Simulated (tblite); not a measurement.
# Frequency calculation of C$_{5}$H$_{11}$AlCl$_{2}$O

C$_{5}$H$_{11}$AlCl$_{2}$O, computed with GFN2-xTB harmonic vibrations, gas phase (tblite 0.8.0).

It belongs to a series of runs on one base structure; here: H on C replaced by CHCl2.

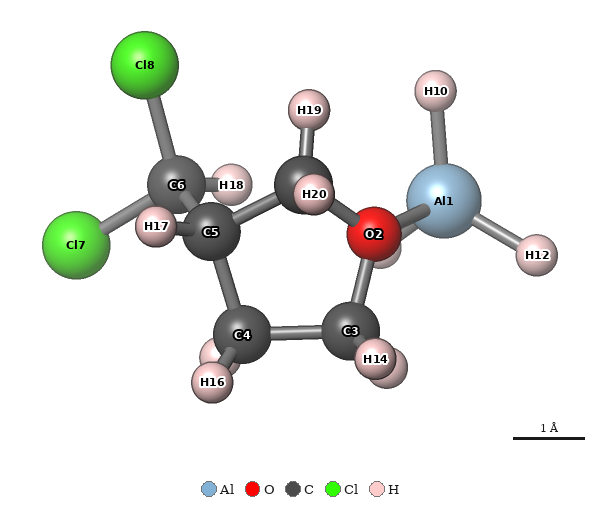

*The structure as given in the input (ball-and-stick view, seen at a tilt; atoms are numbered from 1 in the order of the input). Sticks mark near contacts.*

Bond lengths as drawn: Al–H 1.57 to 1.59 Å, Al–O 1.88 Å, C–C 1.53 to 1.54 Å, C–Cl 1.78 Å, C–H 1.09 to 1.10 Å and C–O 1.41 Å.

### Input
```
{"job": {"kind": "ir", "xc": "GFN2-xTB", "basis": "xTB"}, "charge": 0, "multiplicity": 1}
Al     2.075637     0.710975     1.140061
O      1.060324    -0.528149     0.164715
C      0.983533    -0.279813    -1.226175
C     -0.494909     0.034432    -1.494759
C     -1.223731    -0.470145    -0.230630
C     -1.712775     0.690601     0.629114
Cl    -2.881248     1.682824    -0.270411
Cl    -2.499897     0.076328     2.099866
C     -0.112921    -1.231985     0.504488
H      1.647151     0.180145     2.557578
H      1.423883     2.064917     0.626035
H      3.470157     0.333944     0.522690
H      1.656521     0.551609    -1.444539
H      1.312347    -1.170895    -1.772995
H     -0.649179     1.103975    -1.622874
H     -0.852178    -0.472218    -2.388816
H     -2.069694    -1.116338    -0.468856
H     -0.883416     1.337648     0.939058
H     -0.211632    -1.221759     1.589517
H     -0.043121    -2.265416     0.143899
```

The first line tells a small driver script what to run in tblite; the rest is the geometry in Å.

Run as:
```bash
OMP_NUM_THREADS=1 python <driver script> task.json out
```

### What the program printed
```
mode    cm-1     km/mol
  1      46.1      2.64
  2      50.7      4.05
  3      81.1      1.75
  4     145.7      0.75
  5     154.7      0.84
  6     169.6      0.81
  7     224.4      3.09
  8     260.2      4.48
  9     318.8      0.81
 10     333.6      4.35
 11     343.3      1.33
 12     392.8      6.18
 13     478.8     22.66
 14     506.0     21.95
 15     660.5      2.59
 16     670.2      3.42
 17     716.7      5.11
 18     761.4    106.16
 19     769.4    198.13
 20     782.5    386.05
 21     792.7    637.40
 22     849.6      3.34
 23     911.4      6.39
 24     959.1      9.74
 25     964.5     38.77
 26     997.0      4.16
 27    1015.1      7.39
 28    1087.5      7.46
 29    1103.2     15.00
 30    1110.4     26.88
 31    1154.0      9.25
 32    1155.2     35.70
 33    1173.3      4.94
 34    1198.5      4.08
 35    1209.3      5.35
 36    1235.1     16.17
 37    1275.8     13.47
 38    1293.5      2.85
 39    1307.9      5.71
 40    1312.8      2.94
 41    1449.0      7.15
 42    1455.3      6.56
 43    1476.3      8.03
 44    1588.7    316.98
 45    1658.5    201.14
 46    1671.6    353.34
 47    2879.8      2.74
 48    2921.3     18.79
 49    2925.6     30.99
 50    2975.3      4.75
 51    2990.0      9.30
 52    3008.4      3.24
 53    3025.0     11.28
 54    3031.6      7.19
```

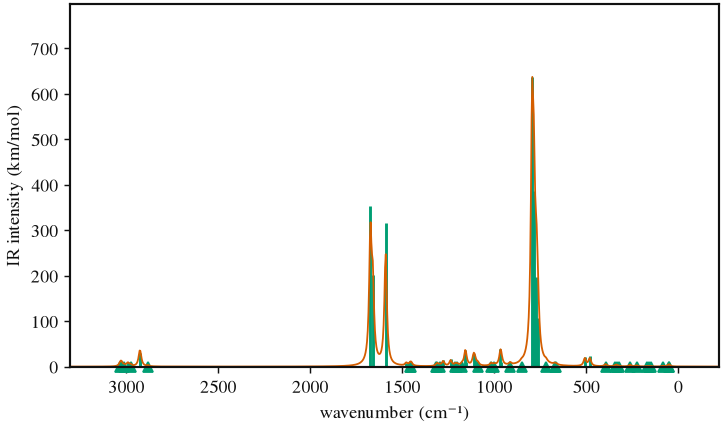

*Harmonic infrared spectrum, unscaled: sticks (degenerate modes added up, dark ones marked on the axis) with a Lorentzian envelope of 16 cm⁻¹ full width, scaled to the tallest stick.*

54 modes from 46 to 3032 cm⁻¹, none imaginary. The strongest line is at 793 cm⁻¹ (637 km/mol).

### Key numbers

```tsv
quantity	value
outcome	converged
total energy	−832.7620 eV
zero-point energy	90.1040 kcal/mol
hardware	1 CPU thread, shared host
wall time	1.9 s
peak memory	0.18 GiB
```

Hardware used: one thread of Arm Neoverse N1. The machine was shared with other jobs.
